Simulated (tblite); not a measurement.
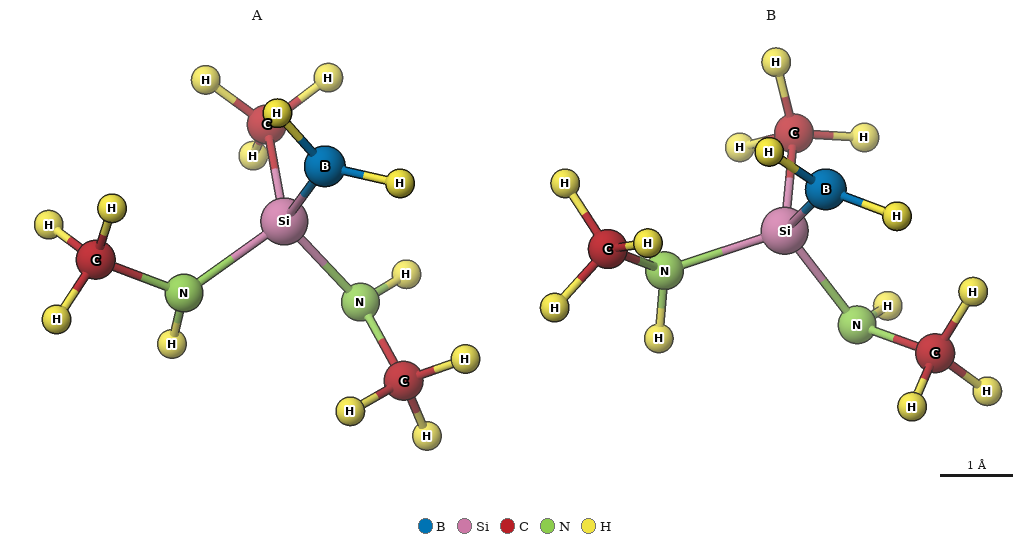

Two geometries of C$_{3}$H$_{13}$BN$_{2}$Si, drawn at one scale. One is the start of a relaxation, the other its converged end. Style: ball-and-stick. Shown from a free direction.

These are results of GFN2-xTB geometry optimisation, gas phase in tblite, not measurements. 

Question: Which of the two is the end point?

Answer: Structure A is the relaxed one. An H atom moves most after the best rigid fit: 1.01 Å. Largest moves by element: H 1.01 Å, N 0.72 Å, C 0.49 Å, B 0.38 Å, Si 0.27 Å. Near-neighbour distances that change, for instance: C–Si 1.875 → 1.924 Å, B–Si 1.929 → 1.970 Å, N–Si 1.783 → 1.742 Å, C–H 1.124 → 1.086 Å. Among the angles between lasting bonds that change: Si–N–C 115.5° → 124.2°, C–Si–N 105.5° → 113.7°, H–C–H 114.4° → 107.2°. Among other motions, groups turn about N–Si by about 40°, C–Si by about 35°, C–N by about 30°. The energy falls by 0.809 eV in 163 geometry steps.

The GFN2-xTB geometry optimisation behind this (20 atoms in its input) needed 1.9 s (wall time) on one thread of Arm Neoverse N1, with a peak memory of 0.18 GiB. The host was shared with other jobs.
